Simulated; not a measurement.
# Run report: CH$_{4}$Cl$_{2}$Si, molecular dynamics (part 2 of 3)

CH$_{4}$Cl$_{2}$Si; RKS PBE/6-31G*. It belongs to a series of runs on one base structure; here: dynamics from the highest image of the converged band.

Geometry of the input (Å):
```
Si -0.5442  -0.0934  0.4020
H  0.9470  -0.1521  1.2890
Cl 2.2675  0.2635  0.6638
C  -0.9147  1.4849  -0.5727
H  -1.9953  1.5322  -0.8024
H  -0.6421  2.3744  0.0195
H  -0.3658  1.5047  -1.5297
Cl -0.8754  -1.6411  -0.9696
```

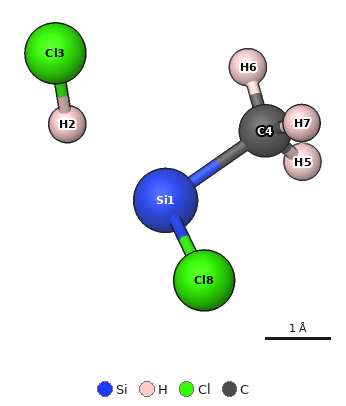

*The geometry at step 155 of the log (ball-and-stick view, seen at a tilt; atoms are numbered from 1 in the order of the input).*

**What the program printed, continued**
```
md step   107: t =    53.50 fs  T =    66.7 K  F+E_penalty+E_count = -34007.94308684 eV  E_kin = 0.051694 eV  conserved = -34007.89139286 eV  (31 SCF iters)
md step   108: t =    54.00 fs  T =    67.9 K  F+E_penalty+E_count = -34007.94406858 eV  E_kin = 0.052666 eV  conserved = -34007.89140231 eV  (30 SCF iters)
md step   109: t =    54.50 fs  T =    69.6 K  F+E_penalty+E_count = -34007.94535317 eV  E_kin = 0.053941 eV  conserved = -34007.89141242 eV  (30 SCF iters)
md step   110: t =    55.00 fs  T =    71.4 K  F+E_penalty+E_count = -34007.94677945 eV  E_kin = 0.055358 eV  conserved = -34007.89142165 eV  (31 SCF iters)
md step   111: t =    55.50 fs  T =    73.2 K  F+E_penalty+E_count = -34007.94820057 eV  E_kin = 0.056772 eV  conserved = -34007.89142906 eV  (31 SCF iters)
md step   112: t =    56.00 fs  T =    74.9 K  F+E_penalty+E_count = -34007.94949864 eV  E_kin = 0.058064 eV  conserved = -34007.89143447 eV  (30 SCF iters)
md step   113: t =    56.50 fs  T =    76.3 K  F+E_penalty+E_count = -34007.95058595 eV  E_kin = 0.059147 eV  conserved = -34007.89143868 eV  (31 SCF iters)
md step   114: t =    57.00 fs  T =    77.3 K  F+E_penalty+E_count = -34007.95139394 eV  E_kin = 0.059951 eV  conserved = -34007.89144253 eV  (30 SCF iters)
md step   115: t =    57.50 fs  T =    77.9 K  F+E_penalty+E_count = -34007.95185931 eV  E_kin = 0.060413 eV  conserved = -34007.89144674 eV  (27 SCF iters)
md step   116: t =    58.00 fs  T =    78.0 K  F+E_penalty+E_count = -34007.95191484 eV  E_kin = 0.060464 eV  conserved = -34007.89145102 eV  (30 SCF iters)
md step   117: t =    58.50 fs  T =    77.4 K  F+E_penalty+E_count = -34007.95149325 eV  E_kin = 0.060039 eV  conserved = -34007.89145429 eV  (30 SCF iters)
md step   118: t =    59.00 fs  T =    76.2 K  F+E_penalty+E_count = -34007.95054416 eV  E_kin = 0.059089 eV  conserved = -34007.89145494 eV  (30 SCF iters)
md step   119: t =    59.50 fs  T =    74.3 K  F+E_penalty+E_count = -34007.94905927 eV  E_kin = 0.057608 eV  conserved = -34007.89145144 eV  (30 SCF iters)
md step   120: t =    60.00 fs  T =    71.8 K  F+E_penalty+E_count = -34007.94709599 eV  E_kin = 0.055653 eV  conserved = -34007.89144299 eV  (30 SCF iters)
md step   121: t =    60.50 fs  T =    68.8 K  F+E_penalty+E_count = -34007.94478976 eV  E_kin = 0.053360 eV  conserved = -34007.89142985 eV  (32 SCF iters)
md step   122: t =    61.00 fs  T =    65.7 K  F+E_penalty+E_count = -34007.94234930 eV  E_kin = 0.050936 eV  conserved = -34007.89141364 eV  (32 SCF iters)
md step   123: t =    61.50 fs  T =    62.7 K  F+E_penalty+E_count = -34007.94003289 eV  E_kin = 0.048636 eV  conserved = -34007.89139655 eV  (24 SCF iters)
md step   124: t =    62.00 fs  T =    60.3 K  F+E_penalty+E_count = -34007.93811234 eV  E_kin = 0.046731 eV  conserved = -34007.89138125 eV  (24 SCF iters)
md step   125: t =    62.50 fs  T =    58.6 K  F+E_penalty+E_count = -34007.93683085 eV  E_kin = 0.045461 eV  conserved = -34007.89137014 eV  (24 SCF iters)
md step   126: t =    63.00 fs  T =    58.0 K  F+E_penalty+E_count = -34007.93636480 eV  E_kin = 0.045000 eV  conserved = -34007.89136492 eV  (23 SCF iters)
md step   127: t =    63.50 fs  T =    58.6 K  F+E_penalty+E_count = -34007.93679692 eV  E_kin = 0.045431 eV  conserved = -34007.89136620 eV  (23 SCF iters)
md step   128: t =    64.00 fs  T =    60.3 K  F+E_penalty+E_count = -34007.93810604 eV  E_kin = 0.046733 eV  conserved = -34007.89137347 eV  (31 SCF iters)
md step   129: t =    64.50 fs  T =    62.9 K  F+E_penalty+E_count = -34007.94017506 eV  E_kin = 0.048790 eV  conserved = -34007.89138527 eV  (31 SCF iters)
md step   130: t =    65.00 fs  T =    66.3 K  F+E_penalty+E_count = -34007.94281490 eV  E_kin = 0.051415 eV  conserved = -34007.89139953 eV  (31 SCF iters)
md step   131: t =    65.50 fs  T =    70.1 K  F+E_penalty+E_count = -34007.94579869 eV  E_kin = 0.054385 eV  conserved = -34007.89141371 eV  (31 SCF iters)
md step   132: t =    66.00 fs  T =    74.1 K  F+E_penalty+E_count = -34007.94889933 eV  E_kin = 0.057473 eV  conserved = -34007.89142620 eV  (30 SCF iters)
md step   133: t =    66.50 fs  T =    78.0 K  F+E_penalty+E_count = -34007.95191831 eV  E_kin = 0.060483 eV  conserved = -34007.89143568 eV  (31 SCF iters)
md step   134: t =    67.00 fs  T =    81.6 K  F+E_penalty+E_count = -34007.95470255 eV  E_kin = 0.063260 eV  conserved = -34007.89144235 eV  (28 SCF iters)
md step   135: t =    67.50 fs  T =    84.7 K  F+E_penalty+E_count = -34007.95714292 eV  E_kin = 0.065696 eV  conserved = -34007.89144724 eV  (31 SCF iters)
md step   136: t =    68.00 fs  T =    87.3 K  F+E_penalty+E_count = -34007.95915955 eV  E_kin = 0.067708 eV  conserved = -34007.89145173 eV  (30 SCF iters)
md step   137: t =    68.50 fs  T =    89.3 K  F+E_penalty+E_count = -34007.96068205 eV  E_kin = 0.069226 eV  conserved = -34007.89145632 eV  (30 SCF iters)
md step   138: t =    69.00 fs  T =    90.5 K  F+E_penalty+E_count = -34007.96163724 eV  E_kin = 0.070176 eV  conserved = -34007.89146115 eV  (32 SCF iters)
md step   139: t =    69.50 fs  T =    90.9 K  F+E_penalty+E_count = -34007.96194936 eV  E_kin = 0.070484 eV  conserved = -34007.89146507 eV  (31 SCF iters)
md step   140: t =    70.00 fs  T =    90.4 K  F+E_penalty+E_count = -34007.96155743 eV  E_kin = 0.070091 eV  conserved = -34007.89146638 eV  (31 SCF iters)
md step   141: t =    70.50 fs  T =    88.9 K  F+E_penalty+E_count = -34007.96044193 eV  E_kin = 0.068979 eV  conserved = -34007.89146336 eV  (31 SCF iters)
md step   142: t =    71.00 fs  T =    86.6 K  F+E_penalty+E_count = -34007.95865100 eV  E_kin = 0.067196 eV  conserved = -34007.89145503 eV  (31 SCF iters)
md step   143: t =    71.50 fs  T =    83.6 K  F+E_penalty+E_count = -34007.95631473 eV  E_kin = 0.064873 eV  conserved = -34007.89144179 eV  (31 SCF iters)
md step   144: t =    72.00 fs  T =    80.2 K  F+E_penalty+E_count = -34007.95364038 eV  E_kin = 0.062215 eV  conserved = -34007.89142515 eV  (31 SCF iters)
md step   145: t =    72.50 fs  T =    76.7 K  F+E_penalty+E_count = -34007.95088872 eV  E_kin = 0.059481 eV  conserved = -34007.89140742 eV  (24 SCF iters)
md step   146: t =    73.00 fs  T =    73.4 K  F+E_penalty+E_count = -34007.94833710 eV  E_kin = 0.056946 eV  conserved = -34007.89139133 eV  (22 SCF iters)
md step   147: t =    73.50 fs  T =    70.7 K  F+E_penalty+E_count = -34007.94623788 eV  E_kin = 0.054859 eV  conserved = -34007.89137922 eV  (22 SCF iters)
md step   148: t =    74.00 fs  T =    68.9 K  F+E_penalty+E_count = -34007.94478263 eV  E_kin = 0.053410 eV  conserved = -34007.89137247 eV  (23 SCF iters)
md step   149: t =    74.50 fs  T =    68.0 K  F+E_penalty+E_count = -34007.94407967 eV  E_kin = 0.052708 eV  conserved = -34007.89137122 eV  (22 SCF iters)
md step   150: t =    75.00 fs  T =    68.0 K  F+E_penalty+E_count = -34007.94414951 eV  E_kin = 0.052775 eV  conserved = -34007.89137476 eV  (22 SCF iters)
md step   151: t =    75.50 fs  T =    69.1 K  F+E_penalty+E_count = -34007.94493673 eV  E_kin = 0.053555 eV  conserved = -34007.89138140 eV  (23 SCF iters)
md step   152: t =    76.00 fs  T =    70.8 K  F+E_penalty+E_count = -34007.94633569 eV  E_kin = 0.054946 eV  conserved = -34007.89138923 eV  (24 SCF iters)
md step   153: t =    76.50 fs  T =    73.3 K  F+E_penalty+E_count = -34007.94822114 eV  E_kin = 0.056825 eV  conserved = -34007.89139648 eV  (32 SCF iters)
md step   154: t =    77.00 fs  T =    76.2 K  F+E_penalty+E_count = -34007.95047564 eV  E_kin = 0.059073 eV  conserved = -34007.89140221 eV  (32 SCF iters)
md step   155: t =    77.50 fs  T =    79.4 K  F+E_penalty+E_count = -34007.95300489 eV  E_kin = 0.061598 eV  conserved = -34007.89140652 eV  (28 SCF iters)
md step   156: t =    78.00 fs  T =    82.9 K  F+E_penalty+E_count = -34007.95573625 eV  E_kin = 0.064326 eV  conserved = -34007.89141062 eV  (31 SCF iters)
md step   157: t =    78.50 fs  T =    86.6 K  F+E_penalty+E_count = -34007.95860116 eV  E_kin = 0.067185 eV  conserved = -34007.89141612 eV  (31 SCF iters)
md step   158: t =    79.00 fs  T =    90.4 K  F+E_penalty+E_count = -34007.96150928 eV  E_kin = 0.070085 eV  conserved = -34007.89142452 eV  (32 SCF iters)
md step   159: t =    79.50 fs  T =    94.0 K  F+E_penalty+E_count = -34007.96432563 eV  E_kin = 0.072889 eV  conserved = -34007.89143652 eV  (32 SCF iters)
md step   160: t =    80.00 fs  T =    97.2 K  F+E_penalty+E_count = -34007.96686214 eV  E_kin = 0.075411 eV  conserved = -34007.89145100 eV  (31 SCF iters)
md step   161: t =    80.50 fs  T =    99.8 K  F+E_penalty+E_count = -34007.96889248 eV  E_kin = 0.077427 eV  conserved = -34007.89146596 eV  (31 SCF iters)
md step   162: t =    81.00 fs  T =   101.5 K  F+E_penalty+E_count = -34007.97018572 eV  E_kin = 0.078707 eV  conserved = -34007.89147836 eV  (31 SCF iters)
md step   163: t =    81.50 fs  T =   101.9 K  F+E_penalty+E_count = -34007.97055225 eV  E_kin = 0.079067 eV  conserved = -34007.89148548 eV  (32 SCF iters)
md step   164: t =    82.00 fs  T =   101.1 K  F+E_penalty+E_count = -34007.96988596 eV  E_kin = 0.078400 eV  conserved = -34007.89148559 eV  (32 SCF iters)
md step   165: t =    82.50 fs  T =    98.9 K  F+E_penalty+E_count = -34007.96819044 eV  E_kin = 0.076712 eV  conserved = -34007.89147845 eV  (31 SCF iters)
md step   166: t =    83.00 fs  T =    95.6 K  F+E_penalty+E_count = -34007.96558189 eV  E_kin = 0.074116 eV  conserved = -34007.89146546 eV  (30 SCF iters)
md step   167: t =    83.50 fs  T =    91.3 K  F+E_penalty+E_count = -34007.96226824 eV  E_kin = 0.070819 eV  conserved = -34007.89144904 eV  (31 SCF iters)
md step   168: t =    84.00 fs  T =    86.5 K  F+E_penalty+E_count = -34007.95851233 eV  E_kin = 0.067080 eV  conserved = -34007.89143188 eV  (30 SCF iters)
md step   169: t =    84.50 fs  T =    81.5 K  F+E_penalty+E_count = -34007.95458946 eV  E_kin = 0.063173 eV  conserved = -34007.89141608 eV  (30 SCF iters)
md step   170: t =    85.00 fs  T =    76.5 K  F+E_penalty+E_count = -34007.95075173 eV  E_kin = 0.059348 eV  conserved = -34007.89140338 eV  (31 SCF iters)
md step   171: t =    85.50 fs  T =    72.0 K  F+E_penalty+E_count = -34007.94720489 eV  E_kin = 0.055811 eV  conserved = -34007.89139389 eV  (29 SCF iters)
md step   172: t =    86.00 fs  T =    68.0 K  F+E_penalty+E_count = -34007.94410486 eV  E_kin = 0.052718 eV  conserved = -34007.89138677 eV  (30 SCF iters)
md step   173: t =    86.50 fs  T =    64.7 K  F+E_penalty+E_count = -34007.94157034 eV  E_kin = 0.050190 eV  conserved = -34007.89138067 eV  (31 SCF iters)
md step   174: t =    87.00 fs  T =    62.3 K  F+E_penalty+E_count = -34007.93970517 eV  E_kin = 0.048331 eV  conserved = -34007.89137409 eV  (27 SCF iters)
md step   175: t =    87.50 fs  T =    60.9 K  F+E_penalty+E_count = -34007.93862069 eV  E_kin = 0.047255 eV  conserved = -34007.89136582 eV  (30 SCF iters)
md step   176: t =    88.00 fs  T =    60.7 K  F+E_penalty+E_count = -34007.93844872 eV  E_kin = 0.047092 eV  conserved = -34007.89135689 eV  (29 SCF iters)
md step   177: t =    88.50 fs  T =    61.9 K  F+E_penalty+E_count = -34007.93933182 eV  E_kin = 0.047983 eV  conserved = -34007.89134910 eV  (31 SCF iters)
md step   178: t =    89.00 fs  T =    64.5 K  F+E_penalty+E_count = -34007.94139334 eV  E_kin = 0.050048 eV  conserved = -34007.89134530 eV  (23 SCF iters)
md step   179: t =    89.50 fs  T =    68.8 K  F+E_penalty+E_count = -34007.94469057 eV  E_kin = 0.053341 eV  conserved = -34007.89134926 eV  (22 SCF iters)
md step   180: t =    90.00 fs  T =    74.5 K  F+E_penalty+E_count = -34007.94916188 eV  E_kin = 0.057799 eV  conserved = -34007.89136260 eV  (22 SCF iters)
md step   181: t =    90.50 fs  T =    81.5 K  F+E_penalty+E_count = -34007.95459303 eV  E_kin = 0.063207 eV  conserved = -34007.89138605 eV  (31 SCF iters)
md step   182: t =    91.00 fs  T =    89.2 K  F+E_penalty+E_count = -34007.96061081 eV  E_kin = 0.069193 eV  conserved = -34007.89141746 eV  (30 SCF iters)
md step   183: t =    91.50 fs  T =    97.0 K  F+E_penalty+E_count = -34007.96671743 eV  E_kin = 0.075265 eV  conserved = -34007.89145215 eV  (31 SCF iters)
md step   184: t =    92.00 fs  T =   104.3 K  F+E_penalty+E_count = -34007.97236054 eV  E_kin = 0.080875 eV  conserved = -34007.89148506 eV  (31 SCF iters)
md step   185: t =    92.50 fs  T =   110.3 K  F+E_penalty+E_count = -34007.97701897 eV  E_kin = 0.085508 eV  conserved = -34007.89151062 eV  (31 SCF iters)
md step   186: t =    93.00 fs  T =   114.4 K  F+E_penalty+E_count = -34007.98028729 eV  E_kin = 0.088762 eV  conserved = -34007.89152522 eV  (30 SCF iters)
md step   187: t =    93.50 fs  T =   116.6 K  F+E_penalty+E_count = -34007.98193417 eV  E_kin = 0.090407 eV  conserved = -34007.89152731 eV  (30 SCF iters)
md step   188: t =    94.00 fs  T =   116.6 K  F+E_penalty+E_count = -34007.98192506 eV  E_kin = 0.090407 eV  conserved = -34007.89151794 eV  (29 SCF iters)
md step   189: t =    94.50 fs  T =   114.6 K  F+E_penalty+E_count = -34007.98040582 eV  E_kin = 0.088906 eV  conserved = -34007.89150004 eV  (30 SCF iters)
md step   190: t =    95.00 fs  T =   111.1 K  F+E_penalty+E_count = -34007.97765681 eV  E_kin = 0.086179 eV  conserved = -34007.89147763 eV  (31 SCF iters)
md step   191: t =    95.50 fs  T =   106.5 K  F+E_penalty+E_count = -34007.97403116 eV  E_kin = 0.082577 eV  conserved = -34007.89145447 eV  (30 SCF iters)
md step   192: t =    96.00 fs  T =   101.2 K  F+E_penalty+E_count = -34007.96989413 eV  E_kin = 0.078461 eV  conserved = -34007.89143357 eV  (31 SCF iters)
md step   193: t =    96.50 fs  T =    95.6 K  F+E_penalty+E_count = -34007.96557595 eV  E_kin = 0.074159 eV  conserved = -34007.89141646 eV  (27 SCF iters)
md step   194: t =    97.00 fs  T =    90.2 K  F+E_penalty+E_count = -34007.96134711 eV  E_kin = 0.069944 eV  conserved = -34007.89140335 eV  (31 SCF iters)
md step   195: t =    97.50 fs  T =    85.1 K  F+E_penalty+E_count = -34007.95741653 eV  E_kin = 0.066024 eV  conserved = -34007.89139295 eV  (30 SCF iters)
md step   196: t =    98.00 fs  T =    80.7 K  F+E_penalty+E_count = -34007.95394981 eV  E_kin = 0.062566 eV  conserved = -34007.89138380 eV  (31 SCF iters)
md step   197: t =    98.50 fs  T =    77.0 K  F+E_penalty+E_count = -34007.95109467 eV  E_kin = 0.059720 eV  conserved = -34007.89137426 eV  (31 SCF iters)
md step   198: t =    99.00 fs  T =    74.3 K  F+E_penalty+E_count = -34007.94900384 eV  E_kin = 0.057640 eV  conserved = -34007.89136388 eV  (31 SCF iters)
md step   199: t =    99.50 fs  T =    72.8 K  F+E_penalty+E_count = -34007.94784135 eV  E_kin = 0.056487 eV  conserved = -34007.89135390 eV  (31 SCF iters)
these checks for a lower state are left out or cut short: starts, cluster_reference, orbital_swaps, neighbouring_geometries, increment
1003 factors; their error is unknown
mean field -34007.94776533 eV, -1249.7690289610 hartree, gradient 6.9e-6 eV, S^2 0.000000; 0 other end points of the search recorded, 0 dependent functions left out
the calculation of the forces begins
reference -34007.94779529 eV, -1249.7690300619 hartree; 29, 29 occupied and 51, 51 virtual orbitals, 1003 factors
1003 factors; their error is unknown
mean field -34007.94776533 eV, -1249.7690289610 hartree, gradient 7.4e-6 eV, S^2 0.000000; 1 other end points of the search recorded, 0 dependent functions left out
the calculation of the forces begins
reference -34007.94779529 eV, -1249.7690300619 hartree; 29, 29 occupied and 51, 51 virtual orbitals, 1003 factors
md step   200: t =   100.00 fs  T =    72.7 K  F+E_penalty+E_count = -34007.94776533 eV  E_kin = 0.056419 eV  conserved = -34007.89134660 eV  (28 SCF iters)
```

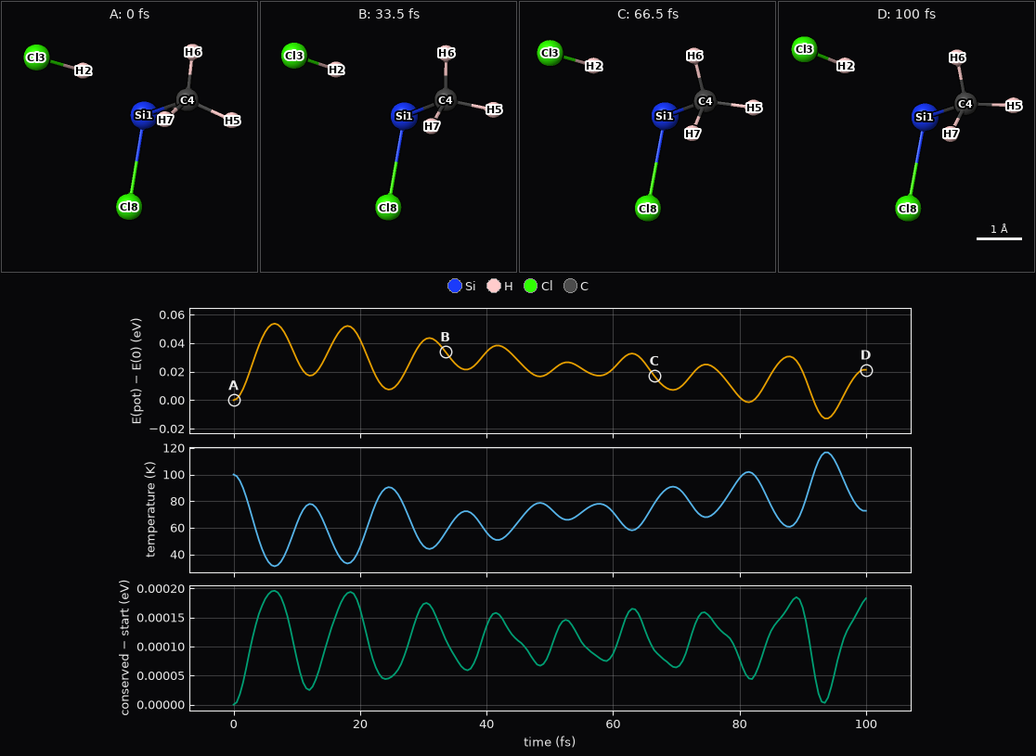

*Frames of the molecular dynamics (ball-and-stick, seen at a tilt) above the curves, on which the letters mark them.*

The trajectory kept here has 201 frames over 100 fs. The temperature starts at 100 K, ranges from 31 to 117 K and averages 80 K over the second half. The potential energy ends 0.021 eV above its first value. The conserved quantity stays within 0.0002 eV. After an unweighted best fit of the last frame on the first, the root-mean-square displacement is 0.25 Å.

```
Total energy: -34007.94779529 eV, -1249.7690300619 hartree
Atom 0 at    -0.684338    -0.127042     0.399442 Å, force     0.166059     0.120260     0.061453 eV/Å
Atom 1 at     1.292630    -0.130232     1.236227 Å, force     0.175525     0.124337    -0.117530 eV/Å
Atom 2 at     2.486329     0.318649     0.741305 Å, force    -0.191225    -0.112552     0.144782 eV/Å
Atom 3 at    -1.003756     1.434346    -0.651216 Å, force     0.254769    -0.312811     0.825659 eV/Å
Atom 4 at    -2.062464     1.700513    -0.482395 Å, force    -0.151165     0.016876    -0.491345 eV/Å
Atom 5 at    -0.425664     2.249147    -0.191747 Å, force     0.162453     0.182067    -0.032422 eV/Å
Atom 6 at    -0.702007     1.290849    -1.693621 Å, force    -0.338383     0.168275    -0.268774 eV/Å
Atom 7 at    -0.957564    -1.648206    -1.015413 Å, force    -0.078033    -0.186452    -0.121823 eV/Å
Dipole moment:    -0.431599     0.324977     0.033177 e Å
```

**Trajectory as extended XYZ (Å, eV, eV/Å), 25 of the 201 frames kept, from step=0 to step=200**
```
8
Properties=species:S:1:pos:R:3:forces:R:3 step=0 time_fs=0.0 energy=-34007.96909 temperature=100.0
Si   -0.5442   -0.0934    0.4020    0.0147  -0.0125   0.0022
H     0.9470   -0.1521    1.2890   -0.0108  -0.0018  -0.0074
Cl    2.2675    0.2635    0.6638    0.0027   0.0028   0.0020
C    -0.9147    1.4849   -0.5727   -0.0181   0.0278  -0.0054
H    -1.9953    1.5322   -0.8024    0.0057  -0.0049   0.0013
H    -0.6421    2.3744    0.0195    0.0030  -0.0057  -0.0008
H    -0.3658    1.5047   -1.5297    0.0049  -0.0072   0.0037
Cl   -0.8754   -1.6411   -0.9696   -0.0021   0.0015   0.0044
8
Properties=species:S:1:pos:R:3:forces:R:3 step=8 time_fs=4.0 energy=-34007.93086 temperature=50.9
Si   -0.5481   -0.0909    0.4010   -0.1081  -0.2248   0.0323
H     0.9367   -0.1322    1.2616    0.0297  -0.0454   0.1031
Cl    2.2722    0.2653    0.6657    0.0647   0.0323  -0.0374
C    -0.9149    1.4669   -0.5706   -0.2855   0.7693  -0.0220
H    -1.9983    1.6237   -0.7561    0.1091  -0.4125  -0.2155
H    -0.6382    2.3747   -0.0129    0.3045  -0.0343   0.2795
H    -0.3581    1.5029   -1.5192   -0.1217  -0.1175  -0.1880
Cl   -0.8769   -1.6419   -0.9714    0.0073   0.0329   0.0479
8
Properties=species:S:1:pos:R:3:forces:R:3 step=17 time_fs=8.5 energy=-34007.92547 temperature=44.0
Si   -0.5532   -0.0895    0.4001   -0.1393  -0.3872   0.0364
H     0.9308   -0.1178    1.2489    0.0661  -0.0610   0.1330
Cl    2.2778    0.2674    0.6677    0.0614   0.0391  -0.0398
C    -0.9181    1.4586   -0.5687    0.2145   1.1758  -0.0867
H    -1.9889    1.6571   -0.7407   -0.1308  -0.3789  -0.1941
H    -0.5858    2.3608   -0.0077    0.1408  -0.3053   0.0543
H    -0.3733    1.4807   -1.5331   -0.2197  -0.1164   0.0203
Cl   -0.8786   -1.6426   -0.9731    0.0069   0.0338   0.0767
```

Run time: the PBE/6-31G* dynamics run behind this (8 atoms in its input) took 8.6 min (wall time) on one thread of Arm Neoverse V1, with a peak memory of 0.11 GiB. Command: `dft run input.yaml --threads 1 --pin off --max-ram 2048MiB --backend cpu --events-out ev --progress --plain --runs-dir out`. The host was shared with other jobs. The program was a development build.
